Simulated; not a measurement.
CHFO

Input

```
crystal:
  periodic: [false, false, false]
  atoms:
    - {symbol: C, position_ang: [0.543125, -1.259013, -0.666148]}
    - {symbol: F, position_ang: [0.065587, -1.131049, 0.564928]}
    - {symbol: O, position_ang: [0.641288, -0.071358, -1.155008]}
    - {symbol: H, position_ang: [0.345480, 0.609320, -0.510272]}
basis:
  gaussian: {orbitals: def2-TZVPD}
hamiltonian: {xc: pbe0}
output: {forces: true, orbitals: {seedname: orbitals}}
```

Run with:

```sh
dft run input.yaml --threads 1 --pin off --max-ram 2610MiB --events-out events.jsonl --progress --plain --runs-dir runs
```

Geometry: PBE0-D3(BJ)/def2-SVP.

Method: isolated molecule in a Gaussian basis; Kohn-Sham density functional theory, functional PBE0.

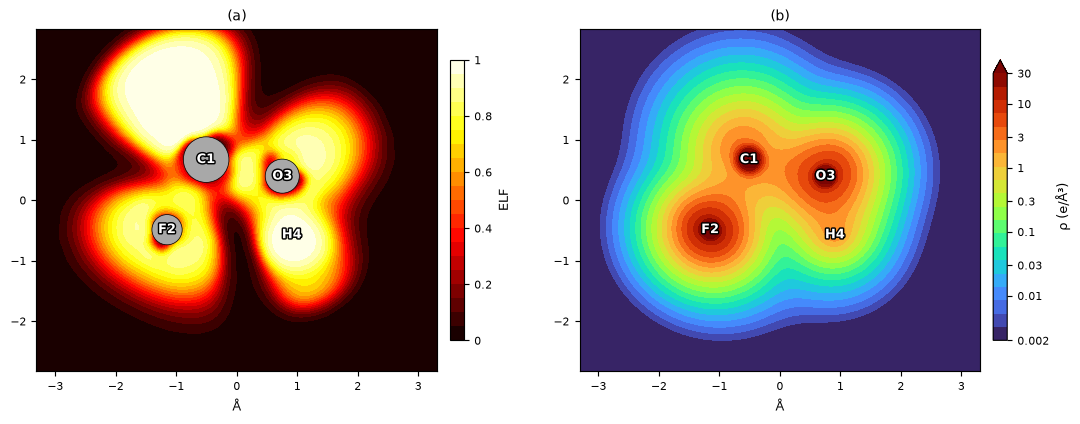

Figure 1. (a) ELF; (b) electron density on the molecular plane. Grey discs cover the atomic cores in the ELF map.

What do the fields say about this system?

Atoms in the plane: C, F, O and H. C–O (1.29 Å): the density is about 2.8 e/Å³ at the midpoint; the ELF peaks at about 0.90 between the atoms; a polar covalent bond. C–F (1.33 Å): the density is about 2.4 e/Å³ at the midpoint; the ELF peaks at about 0.85 between the atoms; a polar covalent bond. O–H (0.98 Å): the density is about 3.7 e/Å³ at the midpoint; the ELF climbs to about 1 towards the hydrogen, as it does in any bond to H; an ordinary covalent bond to hydrogen. The ELF also peaks beside F2, O3 and C1, away from the bonds: lone-pair regions.

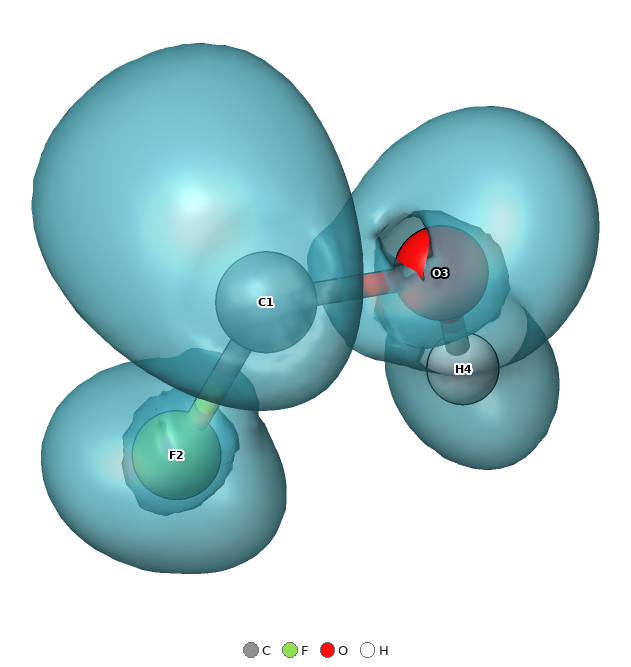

Figure 2. Isosurface of the electron localisation function at 0.75 (cyan), seen at an oblique angle. Core shells and regions of very low density are left out.

Identify the bonds, lone pairs and shells in this picture.

The ELF exceeds this value in one region on F in which the atom's valence shell and bonds are merged, one lobe on C, pointing away from the bonds (lone pairs) and one joined region spread over several atoms (H, O), in which their bonds and any lone pairs are merged.

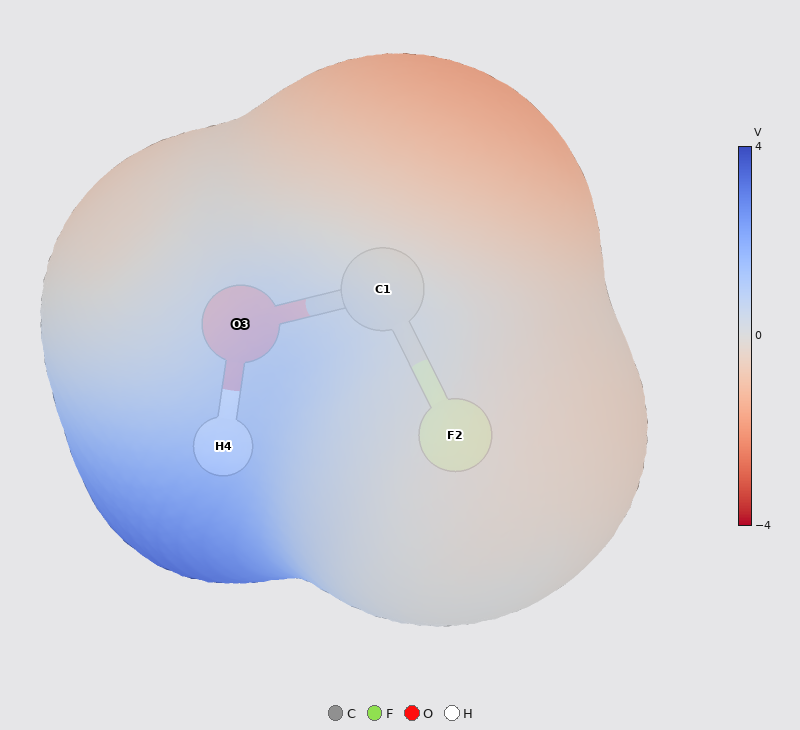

Figure 3. The molecular electrostatic potential painted on the density surface at 0.002 e/bohr³, seen at a tilt; the colour scale runs from red (negative) to blue (positive).

Describe the electrostatic potential map.

The most negative region (about −1.6 V) lies over C1, the most positive (about +3.2 V) over H4.

How polar is the molecule by this calculation?

Its dipole moment is 2.55 D.

The run behind this (4 atoms in its input) took 1.8 s of wall time on one thread of Arm Neoverse V2. The host was shared, so the time is rough. The program was a development build.
